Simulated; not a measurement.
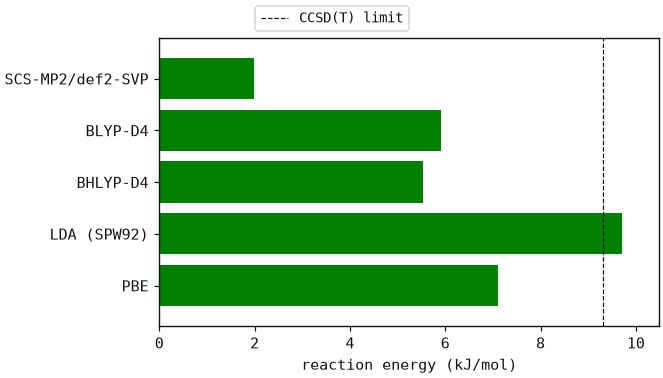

Electronic reaction energy of SiH₃TeOF (O[SiH](F)[TeH]) + GeSiH₆O ([OH][GeH2][SiH3]) → Si₂H₅OF (O[SiH](F)[SiH3]) + GeH₄TeO ([OH][GeH2][TeH]) (SMILES in brackets) at several levels (functionals in def2-TZVPP unless a basis is named), isolated molecules at PBE0-D4 triple-zeta geometries, minima by their frequencies, no zero-point or thermal terms. The line is frozen-core CCSD(T) at the basis limit (MP2 extrapolated from triple and quadruple zeta, plus CCSD(T) less MP2 in a smaller set). No dispersion term is added to PBE. The distance of SCS-MP2/def2-SVP to the limit includes basis error. Core potentials past Kr.

### Which level comes closest to the line (CCSD(T) limit), and which misses most?

Closest LDA (SPW92) (9.7 kJ/mol), against 9.3 kJ/mol; farthest SCS-MP2/def2-SVP (2.0 kJ/mol).

### What range do the values span, the line included?

From 2.0 kJ/mol (SCS-MP2/def2-SVP) to 9.7 kJ/mol (LDA (SPW92)).

Known limits of this run: no scalar relativity up to krypton; outer-core shells are correlated without core-valence functions, which makes the correlated values less sure; spin-orbit coupling is left out, and with Te it can shift these values.
